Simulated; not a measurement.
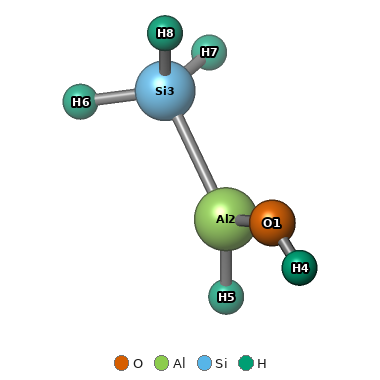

The system is AlH₅OSi (SMILES [OH][AlH][SiH3]) with the probe HF; the picture shows it without the atoms that are moved over the map. The probe is moved over a plane parallel to the molecule's main plane, 3.99 Å above it. The first coordinate is: x of the probe's F atom; the second: y of the probe's F atom. Nothing is relaxed (molecule and probe rigid, the probe upright with F nearest the plane). Grid: 15 × 13 points. Points are written as (first, second). All energies are given in kJ/mol relative to the lowest grid point. Level of theory: RKS CAM-B3LYP-D4/def2-SVPD.

Range: x of the probe's F atom from −4.13 to 4.13 Å; y of the probe's F atom from −3.54 to 3.54 Å.

What will the energy surface look like?

Answer. The lowest grid point is at (0.00 Å, 0.59 Å). No other kind of well shows on this grid. The highest grid point, (1.77 Å, −3.54 Å), lies 6.8 kJ/mol above the lowest. Fitted over the points near the minimum, the curvatures are about 0.018 and 0.024 eV/Å² along the soft and the stiff direction.

```tsv
y of the probe's F atom ↓, x of the probe's F atom →	−4.13	−3.54	−2.95	−2.36	−1.77	−1.18	−0.59	0.00	0.59	1.18	1.77	2.36	2.95	3.54	4.13
3.54	6.0	5.8	5.6	5.3	5.0	4.8	4.6	4.5	4.6	4.8	5.0	5.2	5.4	5.5	5.6
2.95	5.9	5.6	5.3	4.9	4.4	4.0	3.7	3.5	3.6	3.9	4.2	4.6	4.9	5.2	5.3
2.36	5.7	5.4	4.9	4.4	3.7	3.1	2.5	2.2	2.3	2.7	3.3	3.9	4.4	4.8	5.1
1.77	5.6	5.0	4.4	3.8	3.0	2.2	1.4	1.0	1.1	1.7	2.5	3.3	4.0	4.5	4.8
1.18	5.4	4.7	4.0	3.3	2.5	1.5	0.6	0.2	0.3	1.0	2.0	3.0	3.7	4.3	4.6
0.59	5.2	4.4	3.7	3.0	2.2	1.2	0.4	0.0	0.2	1.0	2.0	3.0	3.7	4.2	4.6
0.00	5.2	4.5	3.8	3.2	2.5	1.5	0.8	0.5	0.9	1.6	2.6	3.4	4.0	4.4	4.7
−0.59	5.5	4.9	4.3	3.7	3.0	2.3	1.7	1.6	2.0	2.7	3.5	4.1	4.6	4.8	5.0
−1.18	5.8	5.3	4.9	4.3	3.8	3.2	2.9	3.0	3.4	4.0	4.5	5.0	5.2	5.3	5.4
−1.77	6.1	5.8	5.4	4.9	4.5	4.2	4.1	4.3	4.7	5.1	5.5	5.7	5.8	5.8	5.7
−2.36	6.3	6.1	5.8	5.5	5.3	5.1	5.2	5.3	5.6	6.0	6.2	6.3	6.3	6.2	6.1
−2.95	6.4	6.3	6.2	6.0	5.9	5.8	5.9	6.0	6.3	6.5	6.6	6.6	6.6	6.4	6.3
−3.54	6.5	6.5	6.4	6.3	6.3	6.3	6.3	6.5	6.6	6.8	6.8	6.8	6.7	6.6	6.4
```

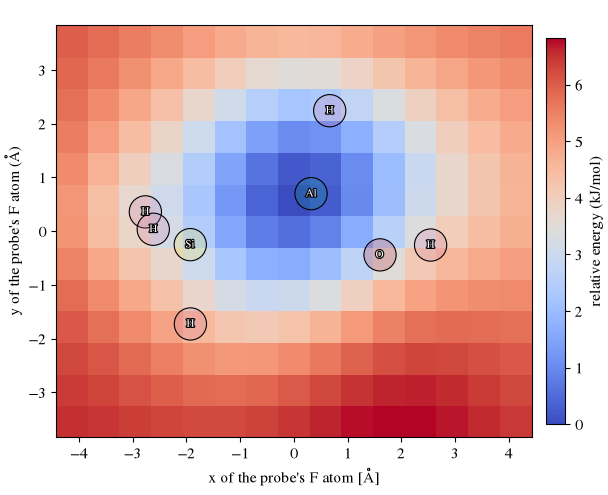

In the figure: one coloured cell a grid point, labelled circles for the molecule's atoms, projected on the plane.

Each point was launched as `dft run input.yaml --threads 1 --pin off --max-ram 2560MiB --backend cpu --events-out ev --progress --plain --runs-dir out`. The whole map (195 points run) took 47 min on 1 thread of Arm Neoverse N1 (shared host).
